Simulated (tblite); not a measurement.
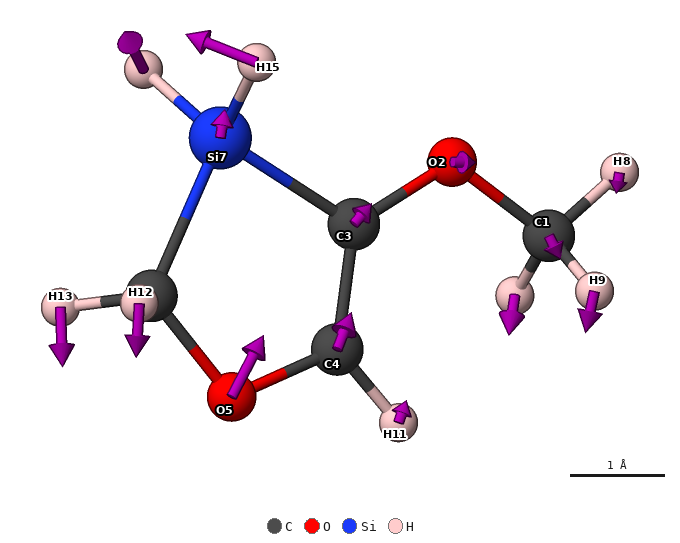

This is a relaxation of C₄H₈O₂Si. The starting structure is drawn; purple arrows show the displacements, magnified 10 times. The two geometries are superimposed by the best rigid fit.

The picture is a ball-and-stick view, seen at a tilt.

The calculation used GFN2-xTB geometry optimisation, gas phase (tblite). 

> What happened in the run?

The atom that moves furthest after the best rigid fit is an H atom (0.084 Å). Largest moves by element: H 0.084 Å, O 0.077 Å, C 0.047 Å, Si 0.032 Å. Some distances before and after: H–Si 1.493 → 1.464 Å, C–Si 1.895 → 1.923 Å, C–O 1.384 → 1.358 Å, C–C 1.358 → 1.340 Å. Bond angles that change, for instance: H–Si–H 114.8° → 111.1°, C–O–C 110.1° → 113.8°, Si–C–H 110.2° → 113.4°. Over 30 geometry steps the energy falls by 2.60 kcal/mol.

Cost: the GFN2-xTB geometry optimisation behind this (15 atoms in its input) needed 0.32 s (wall time) on one thread of Arm Neoverse N1, with a peak memory of 0.18 GiB. The host was shared with other jobs, which can slow a run.
